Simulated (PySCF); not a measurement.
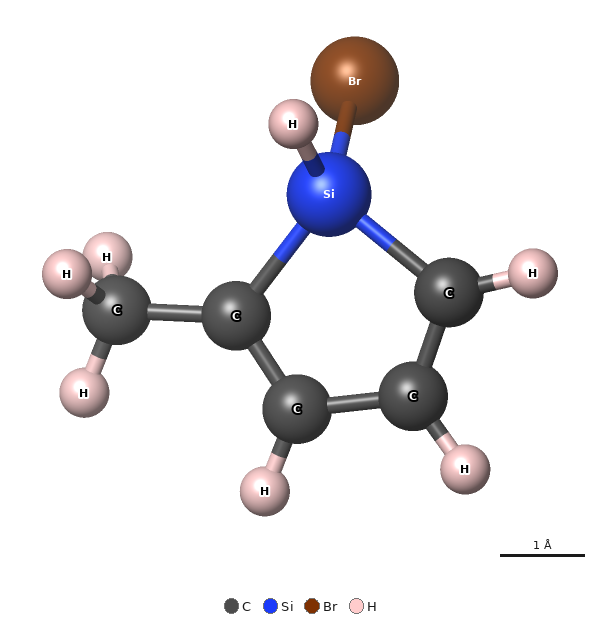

Fig. 1: The input geometry (ball-and-stick view, seen at a tilt). Bond lengths as drawn: Br–Si 2.23 Å, C–C 1.34 to 1.49 Å, C–H 1.08 to 1.09 Å, C–Si 1.88 to 1.89 Å and H–Si 1.45 Å.

# C₅H₇BrSi: excited-state calculation

System: C₅H₇BrSi.
Method: TDDFT HCTH407/6-31G*, vertical, gas phase, core orbitals frozen in the response (PySCF 2.14.0).

The geometry comes from this level: GFN2-xTB. It belongs to a series of runs on one base structure; here: HCTH407/6-31G*; 3 states.

Input:
```
{"job": {"kind": "uv", "xc": "HCTH407", "basis": "6-31G*", "nstates": 3, "ntriplets": 5, "tda": false}, "charge": 0, "multiplicity": 1}
C      2.021877    -0.005259    -0.571265
C      0.574546    -0.082555    -0.240355
C     -0.212898    -1.150701    -0.429495
C     -1.606544    -1.023243    -0.026685
C     -1.982095     0.149203     0.498873
Si    -0.490331     1.288059     0.512691
Br     0.195272     1.793152     2.572286
H      2.599990     0.239960     0.320473
H      2.201032     0.784030    -1.302211
H      2.385627    -0.947836    -0.977531
H      0.137947    -2.082845    -0.849289
H     -2.272573    -1.864359    -0.155468
H     -2.984609     0.351819     0.832319
H     -0.567919     2.550103    -0.206510
```

The first line tells a small driver script what to run in PySCF; the rest is the geometry in Å.

Launched with:
```bash
OMP_NUM_THREADS=1 python <driver script> task.json out
```

Log:
```
coarse grid: 56952 points
cycle   1  E = -3059.3808772781  dE = -2.988e-01  |g| = 5.981e-01  |ddm| = 3.727e+00
cycle   2  E = -3059.2751456573  dE =  1.057e-01  |g| = 8.511e-01  |ddm| = 1.871e+00
cycle   3  E = -3059.4833875990  dE = -2.082e-01  |g| = 6.941e-02  |ddm| = 1.199e+00
cycle   4  E = -3059.4848248324  dE = -1.437e-03  |g| = 3.412e-02  |ddm| = 1.600e-01
cycle   5  E = -3059.4850595075  dE = -2.347e-04  |g| = 1.232e-02  |ddm| = 4.716e-02
cycle   6  E = -3059.4850856738  dE = -2.617e-05  |g| = 8.321e-03  |ddm| = 2.157e-02
cycle   7  E = -3059.4851057720  dE = -2.010e-05  |g| = 1.598e-03  |ddm| = 1.006e-02
cycle   8  E = -3059.4851065411  dE = -7.691e-07  |g| = 2.094e-04  |ddm| = 2.399e-03
final grid: 118648 points
cycle   9  E = -3059.4849998591  dE = -9.745e-08  |g| = 5.635e-04  |ddm| = 2.580e-03
cycle  10  E = -3059.4849996874  dE =  1.717e-07  |g| = 9.287e-04  |ddm| = 2.058e-03
cycle  11  E = -3059.4849999431  dE = -2.556e-07  |g| = 2.120e-04  |ddm| = 1.390e-03
cycle  12  E = -3059.4849999565  dE = -1.338e-08  |g| = 3.840e-05  |ddm| = 2.527e-04
cycle  13  E = -3059.4849999569  dE = -4.179e-10  |g| = 1.003e-05  |ddm| = 5.863e-05
```

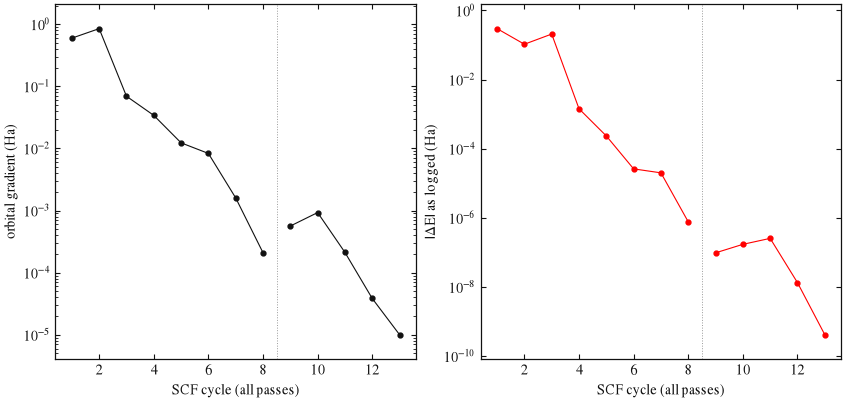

Fig. 2: Convergence of the self-consistent field: orbital gradient and size of the energy change against the SCF cycle. The dotted line marks the change from a coarse to the final integration grid. The first 8 cycles use a coarse grid, the final grid takes over at cycle 9, and the field converges after 13 cycles in all.

```
converged SCF energy = -3059.4849999569

Static polarisability (au): isotropic 85.935, principal 60.935 90.102 106.769

Singlet excitations
state   eV       nm        f      main configurations
  1   3.6005    344.4   0.03720   H->L 0.95
  2   4.3535    284.8   0.00741   H-1->L 0.98
  3   4.4636    277.8   0.00568   H-2->L 0.99

Triplet excitations (Tamm-Dancoff, eV): 2.3479 4.0793 4.2801 4.7677 5.1427
```

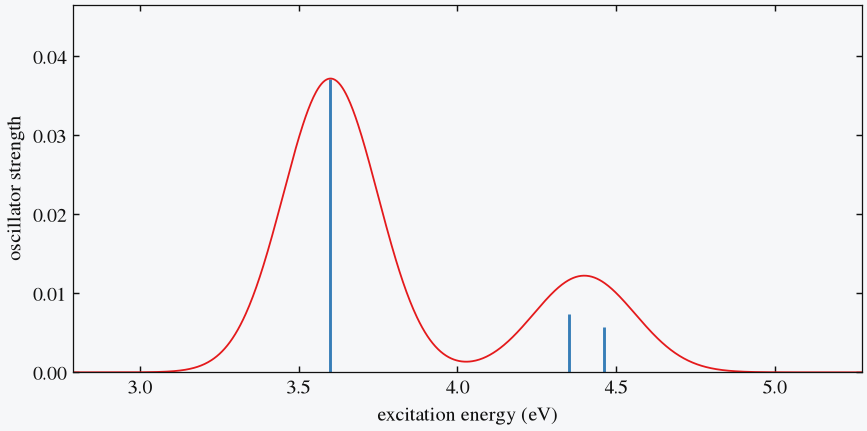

Fig. 3: Computed excitations as sticks (degenerate states added up, dark ones marked on the axis), with a Gaussian envelope of 0.35 eV full width at half maximum, scaled to the tallest. Of the 3 states the lowest lies at 3.60 eV (f = 0.037); the strongest line is at 3.60 eV, or 344 nm (f = 0.037).

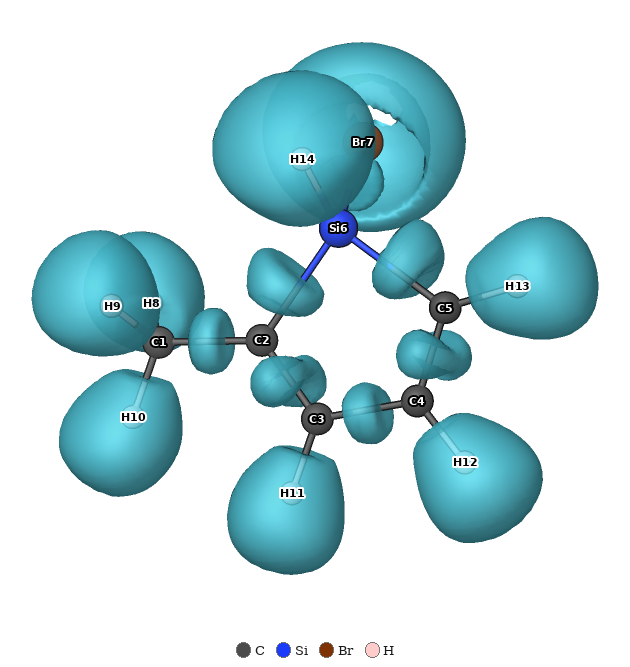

Fig. 4: Isosurface of the ELF at 0.8 (cyan), seen at a tilt. Core shells and regions of very low density are left out. Values along the shortest contacts: C–C (1.34 Å): the ELF peaks at about 0.90 between the atoms; a double or triple bond.

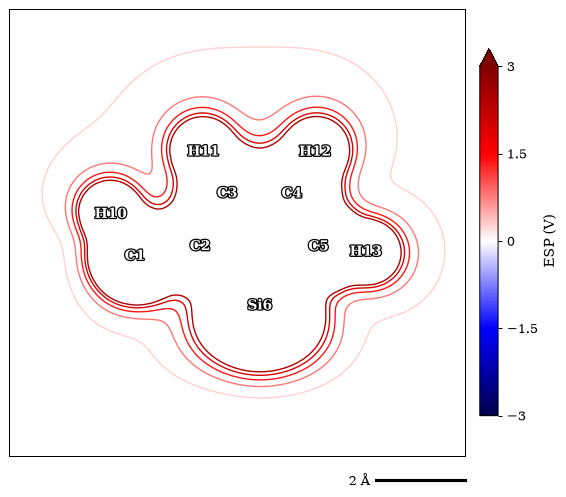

Fig. 5: Molecular electrostatic potential on the plane of atoms C2, C1 and H10. The potential has no marked negative region in this plane.

Results in brief:

```json
{"quantity": "outcome", "value": "converged"}
{"quantity": "total energy", "value": "−3059.485000 hartree"}
{"quantity": "HOMO", "value": "−5.54 eV"}
{"quantity": "LUMO", "value": "−2.59 eV"}
{"quantity": "dipole moment", "value": "2.05 D"}
{"quantity": "mean polarisability", "value": "85.94 a.u."}
{"quantity": "lowest singlet excitation", "value": "3.60 eV"}
{"quantity": "hardware", "value": "1 CPU thread, shared host"}
{"quantity": "wall time", "value": "28 s"}
{"quantity": "peak memory", "value": "0.53 GiB"}
```

Notes:

Settings chosen away from the usual ones: HCTH407/6-31G*; 3 states. Spin–orbit coupling is left out, which matters for the heavy atoms.

Hardware used: one thread of Arm Neoverse V2. The machine was shared with other jobs.
